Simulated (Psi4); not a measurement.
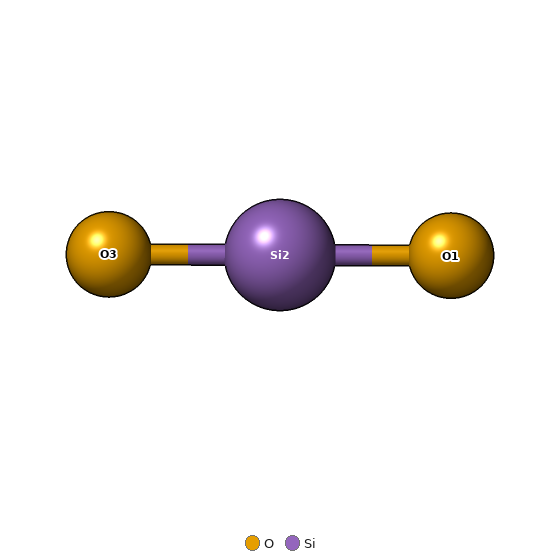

Geometry used (SiO₂, SMILES O=[Si]=O).

Unscaled harmonic wavenumbers and double-harmonic intensities, BLYP/pcseg-1 (dispersion D3(BJ)) with Psi4 1.11, at a geometry relaxed at this level, isolated molecule. Modes within 2 cm⁻¹ of each other count as one line, with their intensities summed. Lorentzian lines of 24 cm⁻¹ full width. Close modes add up in the curve.

> Predict the infrared spectrum.

The most intense lines lie at 254.0 cm⁻¹ (117.4 km/mol) and 1363.3 cm⁻¹ (67.8 km/mol). It has no imaginary mode, so it is a minimum.

| cm⁻¹ | km/mol |
| --- | --- |
| 254.0 (×2) | 117.4 |
| 924.9 | 0.0 |
| 1363.3 | 67.8 |

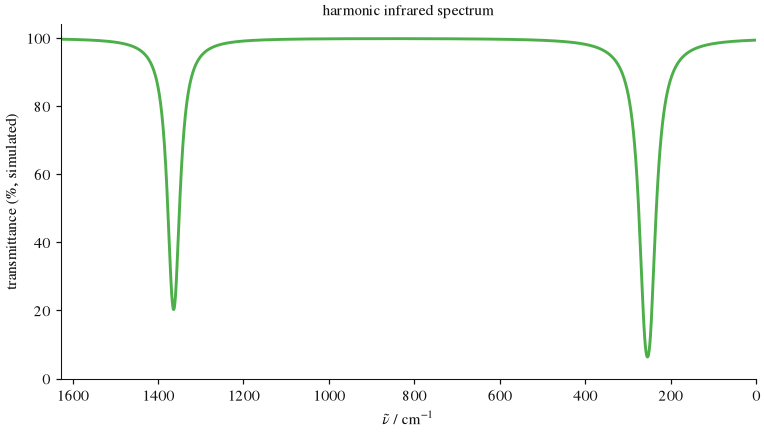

Known limits of this run: double-zeta basis.

Time and hardware: the Psi4 run behind this (3 atoms in its input) took 19 s of wall time on one thread of Intel Xeon Platinum 8375C (Ice Lake). The host was shared, so the time is rough.
